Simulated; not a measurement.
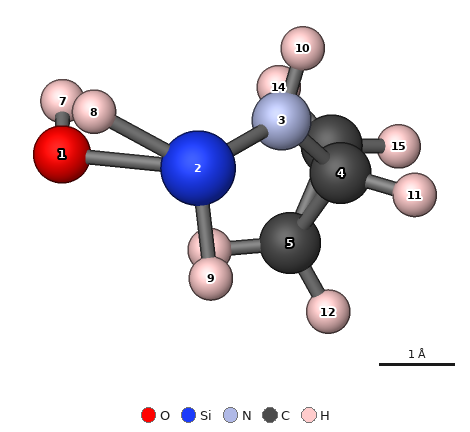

Fig. 1: The structure as given in the input (ball-and-stick view, seen at a tilt; atoms are numbered from 1 in the order of the input).

Molecular dynamics of C₃H₉NOSi (part 1 of 3)

C₃H₉NOSi, computed with RKS B3LYP/6-31G*.

It belongs to a series of runs on one base structure; here: dynamics from the highest image of the converged band. Figures and captions count atoms from 1; the log counts them from 0 in places.

**Input file**
```yaml
crystal:
  periodic: [false, false, false]
  atoms:
    - { symbol: O, position_ang: [-0.873291, 2.510282, 1.02733] }
    - { symbol: Si, position_ang: [-1.665123, 0.701164, 1.029724] }
    - { symbol: "N", position_ang: [-0.387602, -0.462171, 0.910775] }
    - { symbol: C, position_ang: [0.096818, -1.154084, -0.259735] }
    - { symbol: C, position_ang: [0.507111, -0.360596, -1.471887] }
    - { symbol: C, position_ang: [1.558629, -1.049726, -0.635227] }
    - { symbol: H, position_ang: [0.05552, 2.438924, 1.324589] }
    - { symbol: H, position_ang: [-1.5651, 2.001441, 2.009804] }
    - { symbol: H, position_ang: [-2.292956, 0.69358, -0.325957] }
    - { symbol: H, position_ang: [-0.031132, -0.851623, 1.777165] }
    - { symbol: H, position_ang: [-0.373522, -2.118418, -0.456767] }
    - { symbol: H, position_ang: [0.269373, -0.765826, -2.451267] }
    - { symbol: H, position_ang: [0.440343, 0.721251, -1.40764] }
    - { symbol: H, position_ang: [2.186029, -0.424165, -0.006308] }
    - { symbol: H, position_ang: [2.053102, -1.930832, -1.035397] }
basis:
  gaussian: { orbitals: "6-31G*" }
hamiltonian:
  xc: b3lyp
md:
  timestep: 0.5
  n_steps: 200
  ensemble: nve
  temperature: 300.0
  initial_velocities: maxwell_boltzmann
  seed: 11758
```

Run on 2 threads of Arm Neoverse V2, 24 GiB of memory available, shared host.

Command:
```bash
dft run input.yaml --threads 2 --pin off --max-ram 3072MiB --backend cpu --events-out ev --progress --plain --runs-dir out
```

**Log**
```
Engine: dft, aarch64-unknown-linux-gnu
Functional definition: B3LYP
  parameter a0 = 0.2
  parameter ax = 0.72
  parameter ac = 0.81
  exchange = (1 - a0 - ax)*slater_x + ax*b88_x + a0*exact_x
  correlation = (1 - ac)*vwn_rpa_c + ac*lyp_c
1278 factors; integrals over basis functions are off by at most 5.8e-4 eV
mean field evaluation 1: about -14658.0700 eV, gradient 7.5e1 eV
mean field evaluation 2: about -14634.3141 eV, gradient 1.3e2 eV
mean field evaluation 4: about -14669.4682 eV, gradient 9.8e0 eV
mean field evaluation 8: about -14669.6878 eV, gradient 1.6e-1 eV
mean field evaluation 16: about -14669.6878 eV, gradient 4.3e-5 eV
mean field -14669.68784041 eV, -539.1010846635 hartree, gradient 4.3e-5 eV, S^2 0.000000; 0 other end points of the search recorded, 0 dependent functions left out
the calculation of the forces begins
reference -14669.68808228 eV, -539.1010935523 hartree; 28, 28 occupied and 84, 84 virtual orbitals, 1278 factors
md step     0: t =     0.00 fs  T =   300.0 K  F+E_penalty+E_count = -14669.68784041 eV  E_kin = 0.504114 eV  conserved = -14669.18372641 eV  (26 SCF iters)
these checks for a lower state are left out or cut short: starts, cluster_reference, orbital_swaps, neighbouring_geometries, increment
1278 factors; integrals over basis functions are off by at most 5.9e-4 eV
mean field -14669.66964056 eV, -539.1004158315 hartree, gradient 8.0e-6 eV, S^2 0.000000; 0 other end points of the search recorded, 0 dependent functions left out
the calculation of the forces begins
reference -14669.66988280 eV, -539.1004247335 hartree; 28, 28 occupied and 84, 84 virtual orbitals, 1278 factors
md step     1: t =     0.50 fs  T =   289.4 K  F+E_penalty+E_count = -14669.66964056 eV  E_kin = 0.486236 eV  conserved = -14669.18340416 eV  (31 SCF iters)
[... from here on the SCF iterations and repeated set-up lines of each step are left out, up to the last step ...]
md step     2: t =     1.00 fs  T =   260.7 K  F+E_penalty+E_count = -14669.62036932 eV  E_kin = 0.438091 eV  conserved = -14669.18227859 eV  (31 SCF iters)
md step     3: t =     1.50 fs  T =   224.3 K  F+E_penalty+E_count = -14669.55776012 eV  E_kin = 0.376949 eV  conserved = -14669.18081097 eV  (31 SCF iters)
md step     4: t =     2.00 fs  T =   193.3 K  F+E_penalty+E_count = -14669.50448595 eV  E_kin = 0.324739 eV  conserved = -14669.17974694 eV  (31 SCF iters)
md step     5: t =     2.50 fs  T =   176.9 K  F+E_penalty+E_count = -14669.47692235 eV  E_kin = 0.297282 eV  conserved = -14669.17963993 eV  (31 SCF iters)
md step     6: t =     3.00 fs  T =   176.4 K  F+E_penalty+E_count = -14669.47690407 eV  E_kin = 0.296459 eV  conserved = -14669.18044544 eV  (31 SCF iters)
md step     7: t =     3.50 fs  T =   184.9 K  F+E_penalty+E_count = -14669.49228340 eV  E_kin = 0.310687 eV  conserved = -14669.18159610 eV  (31 SCF iters)
md step     8: t =     4.00 fs  T =   192.1 K  F+E_penalty+E_count = -14669.50526794 eV  E_kin = 0.322807 eV  conserved = -14669.18246051 eV  (30 SCF iters)
md step     9: t =     4.50 fs  T =   190.0 K  F+E_penalty+E_count = -14669.50200534 eV  E_kin = 0.319288 eV  conserved = -14669.18271761 eV  (31 SCF iters)
md step    10: t =     5.00 fs  T =   175.8 K  F+E_penalty+E_count = -14669.47779878 eV  E_kin = 0.295397 eV  conserved = -14669.18240223 eV  (31 SCF iters)
md step    11: t =     5.50 fs  T =   151.9 K  F+E_penalty+E_count = -14669.43697153 eV  E_kin = 0.255235 eV  conserved = -14669.18173627 eV  (31 SCF iters)
md step    12: t =     6.00 fs  T =   124.2 K  F+E_penalty+E_count = -14669.38964359 eV  E_kin = 0.208679 eV  conserved = -14669.18096480 eV  (31 SCF iters)
md step    13: t =     6.50 fs  T =    99.7 K  F+E_penalty+E_count = -14669.34788122 eV  E_kin = 0.167593 eV  conserved = -14669.18028801 eV  (30 SCF iters)
md step    14: t =     7.00 fs  T =    84.8 K  F+E_penalty+E_count = -14669.32238161 eV  E_kin = 0.142516 eV  conserved = -14669.17986608 eV  (25 SCF iters)
md step    15: t =     7.50 fs  T =    83.3 K  F+E_penalty+E_count = -14669.31979567 eV  E_kin = 0.139970 eV  conserved = -14669.17982568 eV  (25 SCF iters)
md step    16: t =     8.00 fs  T =    95.5 K  F+E_penalty+E_count = -14669.34069698 eV  E_kin = 0.160470 eV  conserved = -14669.18022744 eV  (31 SCF iters)
md step    17: t =     8.50 fs  T =   117.7 K  F+E_penalty+E_count = -14669.37875534 eV  E_kin = 0.197760 eV  conserved = -14669.18099571 eV  (29 SCF iters)
md step    18: t =     9.00 fs  T =   143.0 K  F+E_penalty+E_count = -14669.42209899 eV  E_kin = 0.240219 eV  conserved = -14669.18187968 eV  (31 SCF iters)
md step    19: t =     9.50 fs  T =   163.5 K  F+E_penalty+E_count = -14669.45731700 eV  E_kin = 0.274799 eV  conserved = -14669.18251782 eV  (31 SCF iters)
md step    20: t =    10.00 fs  T =   174.0 K  F+E_penalty+E_count = -14669.47500486 eV  E_kin = 0.292388 eV  conserved = -14669.18261728 eV  (31 SCF iters)
md step    21: t =    10.50 fs  T =   173.8 K  F+E_penalty+E_count = -14669.47411633 eV  E_kin = 0.291967 eV  conserved = -14669.18214911 eV  (31 SCF iters)
md step    22: t =    11.00 fs  T =   167.1 K  F+E_penalty+E_count = -14669.46226112 eV  E_kin = 0.280867 eV  conserved = -14669.18139367 eV  (31 SCF iters)
md step    23: t =    11.50 fs  T =   161.1 K  F+E_penalty+E_count = -14669.45141859 eV  E_kin = 0.270673 eV  conserved = -14669.18074571 eV  (31 SCF iters)
md step    24: t =    12.00 fs  T =   161.6 K  F+E_penalty+E_count = -14669.45192127 eV  E_kin = 0.271466 eV  conserved = -14669.18045510 eV  (31 SCF iters)
md step    25: t =    12.50 fs  T =   171.4 K  F+E_penalty+E_count = -14669.46851948 eV  E_kin = 0.287982 eV  conserved = -14669.18053793 eV  (31 SCF iters)
md step    26: t =    13.00 fs  T =   189.9 K  F+E_penalty+E_count = -14669.49996190 eV  E_kin = 0.319097 eV  conserved = -14669.18086504 eV  (31 SCF iters)
md step    27: t =    13.50 fs  T =   214.1 K  F+E_penalty+E_count = -14669.54097163 eV  E_kin = 0.359717 eV  conserved = -14669.18125475 eV  (30 SCF iters)
md step    28: t =    14.00 fs  T =   240.2 K  F+E_penalty+E_count = -14669.58516669 eV  E_kin = 0.403642 eV  conserved = -14669.18152500 eV  (31 SCF iters)
md step    29: t =    14.50 fs  T =   265.7 K  F+E_penalty+E_count = -14669.62796301 eV  E_kin = 0.446408 eV  conserved = -14669.18155495 eV  (31 SCF iters)
md step    30: t =    15.00 fs  T =   289.9 K  F+E_penalty+E_count = -14669.66850062 eV  E_kin = 0.487167 eV  conserved = -14669.18133406 eV  (30 SCF iters)
md step    31: t =    15.50 fs  T =   314.8 K  F+E_penalty+E_count = -14669.70989241 eV  E_kin = 0.528944 eV  conserved = -14669.18094884 eV  (31 SCF iters)
md step    32: t =    16.00 fs  T =   343.6 K  F+E_penalty+E_count = -14669.75797342 eV  E_kin = 0.577450 eV  conserved = -14669.18052357 eV  (31 SCF iters)
md step    33: t =    16.50 fs  T =   380.4 K  F+E_penalty+E_count = -14669.81940054 eV  E_kin = 0.639228 eV  conserved = -14669.18017261 eV  (30 SCF iters)
md step    34: t =    17.00 fs  T =   428.4 K  F+E_penalty+E_count = -14669.89987637 eV  E_kin = 0.719901 eV  conserved = -14669.17997518 eV  (32 SCF iters)
md step    35: t =    17.50 fs  T =   489.7 K  F+E_penalty+E_count = -14670.00290626 eV  E_kin = 0.822940 eV  conserved = -14669.17996668 eV  (31 SCF iters)
md step    36: t =    18.00 fs  T =   564.9 K  F+E_penalty+E_count = -14670.12930732 eV  E_kin = 0.949193 eV  conserved = -14669.18011463 eV  (30 SCF iters)
md step    37: t =    18.50 fs  T =   653.1 K  F+E_penalty+E_count = -14670.27776854 eV  E_kin = 1.097454 eV  conserved = -14669.18031485 eV  (31 SCF iters)
md step    38: t =    19.00 fs  T =   753.4 K  F+E_penalty+E_count = -14670.44642989 eV  E_kin = 1.265975 eV  conserved = -14669.18045503 eV  (30 SCF iters)
md step    39: t =    19.50 fs  T =   865.2 K  F+E_penalty+E_count = -14670.63442276 eV  E_kin = 1.453869 eV  conserved = -14669.18055353 eV  (30 SCF iters)
md step    40: t =    20.00 fs  T =   988.2 K  F+E_penalty+E_count = -14670.84143810 eV  E_kin = 1.660620 eV  conserved = -14669.18081776 eV  (30 SCF iters)
md step    41: t =    20.50 fs  T =  1120.7 K  F+E_penalty+E_count = -14671.06465076 eV  E_kin = 1.883171 eV  conserved = -14669.18147967 eV  (29 SCF iters)
md step    42: t =    21.00 fs  T =  1257.4 K  F+E_penalty+E_count = -14671.29544800 eV  E_kin = 2.112918 eV  conserved = -14669.18252992 eV  (26 SCF iters)
md step    43: t =    21.50 fs  T =  1390.2 K  F+E_penalty+E_count = -14671.51969033 eV  E_kin = 2.336033 eV  conserved = -14669.18365783 eV  (26 SCF iters)
md step    44: t =    22.00 fs  T =  1510.2 K  F+E_penalty+E_count = -14671.72224985 eV  E_kin = 2.537759 eV  conserved = -14669.18449084 eV  (27 SCF iters)
md step    45: t =    22.50 fs  T =  1611.3 K  F+E_penalty+E_count = -14671.89240518 eV  E_kin = 2.707532 eV  conserved = -14669.18487300 eV  (27 SCF iters)
md step    46: t =    23.00 fs  T =  1690.7 K  F+E_penalty+E_count = -14672.02603037 eV  E_kin = 2.841096 eV  conserved = -14669.18493448 eV  (26 SCF iters)
md step    47: t =    23.50 fs  T =  1748.8 K  F+E_penalty+E_count = -14672.12360767 eV  E_kin = 2.938699 eV  conserved = -14669.18490854 eV  (26 SCF iters)
md step    48: t =    24.00 fs  T =  1786.3 K  F+E_penalty+E_count = -14672.18663902 eV  E_kin = 3.001714 eV  conserved = -14669.18492494 eV  (27 SCF iters)
md step    49: t =    24.50 fs  T =  1803.5 K  F+E_penalty+E_count = -14672.21554526 eV  E_kin = 3.030585 eV  conserved = -14669.18496037 eV  (27 SCF iters)
md step    50: t =    25.00 fs  T =  1800.1 K  F+E_penalty+E_count = -14672.20987027 eV  E_kin = 3.024929 eV  conserved = -14669.18494094 eV  (27 SCF iters)
md step    51: t =    25.50 fs  T =  1776.1 K  F+E_penalty+E_count = -14672.16941065 eV  E_kin = 2.984573 eV  conserved = -14669.18483732 eV  (26 SCF iters)
md step    52: t =    26.00 fs  T =  1731.9 K  F+E_penalty+E_count = -14672.09490139 eV  E_kin = 2.910245 eV  conserved = -14669.18465644 eV  (26 SCF iters)
md step    53: t =    26.50 fs  T =  1668.6 K  F+E_penalty+E_count = -14671.98823492 eV  E_kin = 2.803852 eV  conserved = -14669.18438294 eV  (26 SCF iters)
md step    54: t =    27.00 fs  T =  1588.3 K  F+E_penalty+E_count = -14671.85297464 eV  E_kin = 2.669029 eV  conserved = -14669.18394580 eV  (26 SCF iters)
md step    55: t =    27.50 fs  T =  1495.0 K  F+E_penalty+E_count = -14671.69552234 eV  E_kin = 2.512248 eV  conserved = -14669.18327396 eV  (26 SCF iters)
md step    56: t =    28.00 fs  T =  1394.7 K  F+E_penalty+E_count = -14671.52610003 eV  E_kin = 2.343692 eV  conserved = -14669.18240793 eV  (26 SCF iters)
md step    57: t =    28.50 fs  T =  1295.1 K  F+E_penalty+E_count = -14671.35790004 eV  E_kin = 2.176320 eV  conserved = -14669.18158014 eV  (26 SCF iters)
md step    58: t =    29.00 fs  T =  1203.5 K  F+E_penalty+E_count = -14671.20341703 eV  E_kin = 2.022298 eV  conserved = -14669.18111890 eV  (26 SCF iters)
md step    59: t =    29.50 fs  T =  1123.7 K  F+E_penalty+E_count = -14671.06948363 eV  E_kin = 1.888272 eV  conserved = -14669.18121185 eV  (29 SCF iters)
md step    60: t =    30.00 fs  T =  1054.9 K  F+E_penalty+E_count = -14670.95445111 eV  E_kin = 1.772690 eV  conserved = -14669.18176079 eV  (27 SCF iters)
md step    61: t =    30.50 fs  T =   992.1 K  F+E_penalty+E_count = -14670.84963500 eV  E_kin = 1.667173 eV  conserved = -14669.18246220 eV  (27 SCF iters)
md step    62: t =    31.00 fs  T =   929.0 K  F+E_penalty+E_count = -14670.74396601 eV  E_kin = 1.560990 eV  conserved = -14669.18297557 eV  (27 SCF iters)
md step    63: t =    31.50 fs  T =   860.7 K  F+E_penalty+E_count = -14670.62935805 eV  E_kin = 1.446323 eV  conserved = -14669.18303483 eV  (27 SCF iters)
md step    64: t =    32.00 fs  T =   787.0 K  F+E_penalty+E_count = -14670.50490841 eV  E_kin = 1.322382 eV  conserved = -14669.18252613 eV  (27 SCF iters)
md step    65: t =    32.50 fs  T =   712.4 K  F+E_penalty+E_count = -14670.37860242 eV  E_kin = 1.197043 eV  conserved = -14669.18155920 eV  (27 SCF iters)
md step    66: t =    33.00 fs  T =   645.7 K  F+E_penalty+E_count = -14670.26549305 eV  E_kin = 1.085023 eV  conserved = -14669.18047029 eV  (27 SCF iters)
md step    67: t =    33.50 fs  T =   596.7 K  F+E_penalty+E_count = -14670.18244687 eV  E_kin = 1.002752 eV  conserved = -14669.17969524 eV  (27 SCF iters)
md step    68: t =    34.00 fs  T =   572.4 K  F+E_penalty+E_count = -14670.14146894 eV  E_kin = 0.961921 eV  conserved = -14669.17954777 eV  (29 SCF iters)
md step    69: t =    34.50 fs  T =   574.2 K  F+E_penalty+E_count = -14670.14492951 eV  E_kin = 0.964876 eV  conserved = -14669.18005310 eV  (30 SCF iters)
md step    70: t =    35.00 fs  T =   597.6 K  F+E_penalty+E_count = -14670.18517831 eV  E_kin = 1.004218 eV  conserved = -14669.18096055 eV  (31 SCF iters)
md step    71: t =    35.50 fs  T =   634.7 K  F+E_penalty+E_count = -14670.24839150 eV  E_kin = 1.066484 eV  conserved = -14669.18190722 eV  (30 SCF iters)
md step    72: t =    36.00 fs  T =   677.0 K  F+E_penalty+E_count = -14670.32025072 eV  E_kin = 1.137650 eV  conserved = -14669.18260024 eV  (29 SCF iters)
md step    73: t =    36.50 fs  T =   718.7 K  F+E_penalty+E_count = -14670.39063815 eV  E_kin = 1.207692 eV  conserved = -14669.18294580 eV  (29 SCF iters)
md step    74: t =    37.00 fs  T =   757.1 K  F+E_penalty+E_count = -14670.45525258 eV  E_kin = 1.272142 eV  conserved = -14669.18311074 eV  (30 SCF iters)
md step    75: t =    37.50 fs  T =   791.4 K  F+E_penalty+E_count = -14670.51324799 eV  E_kin = 1.329809 eV  conserved = -14669.18343866 eV  (29 SCF iters)
md step    76: t =    38.00 fs  T =   820.2 K  F+E_penalty+E_count = -14670.56232912 eV  E_kin = 1.378175 eV  conserved = -14669.18415459 eV  (30 SCF iters)
md step    77: t =    38.50 fs  T =   839.5 K  F+E_penalty+E_count = -14670.59565870 eV  E_kin = 1.410613 eV  conserved = -14669.18504565 eV  (29 SCF iters)
md step    78: t =    39.00 fs  T =   844.8 K  F+E_penalty+E_count = -14670.60505705 eV  E_kin = 1.419628 eV  conserved = -14669.18542925 eV  (29 SCF iters)
md step    79: t =    39.50 fs  T =   836.8 K  F+E_penalty+E_count = -14670.59068102 eV  E_kin = 1.406151 eV  conserved = -14669.18453041 eV  (29 SCF iters)
md step    80: t =    40.00 fs  T =   826.7 K  F+E_penalty+E_count = -14670.57136858 eV  E_kin = 1.389199 eV  conserved = -14669.18216923 eV  (28 SCF iters)
md step    81: t =    40.50 fs  T =   836.8 K  F+E_penalty+E_count = -14670.58553435 eV  E_kin = 1.406089 eV  conserved = -14669.17944522 eV  (26 SCF iters)
md step    82: t =    41.00 fs  T =   890.0 K  F+E_penalty+E_count = -14670.67400627 eV  E_kin = 1.495563 eV  conserved = -14669.17844284 eV  (26 SCF iters)
md step    83: t =    41.50 fs  T =   994.0 K  F+E_penalty+E_count = -14670.85065550 eV  E_kin = 1.670229 eV  conserved = -14669.18042607 eV  (26 SCF iters)
md step    84: t =    42.00 fs  T =  1131.6 K  F+E_penalty+E_count = -14671.08578017 eV  E_kin = 1.901447 eV  conserved = -14669.18433347 eV  (26 SCF iters)
md step    85: t =    42.50 fs  T =  1269.7 K  F+E_penalty+E_count = -14671.32138923 eV  E_kin = 2.133629 eV  conserved = -14669.18776070 eV  (26 SCF iters)
md step    86: t =    43.00 fs  T =  1378.1 K  F+E_penalty+E_count = -14671.50492908 eV  E_kin = 2.315765 eV  conserved = -14669.18916453 eV  (27 SCF iters)
md step    87: t =    43.50 fs  T =  1442.0 K  F+E_penalty+E_count = -14671.61176929 eV  E_kin = 2.423092 eV  conserved = -14669.18867714 eV  (27 SCF iters)
md step    88: t =    44.00 fs  T =  1462.3 K  F+E_penalty+E_count = -14671.64452857 eV  E_kin = 2.457220 eV  conserved = -14669.18730857 eV  (26 SCF iters)
```

The B3LYP/6-31G* dynamics run behind this (15 atoms in its input) took 10 min (wall time) on 2 threads of Arm Neoverse V2. The machine was shared, and the program was a development build.
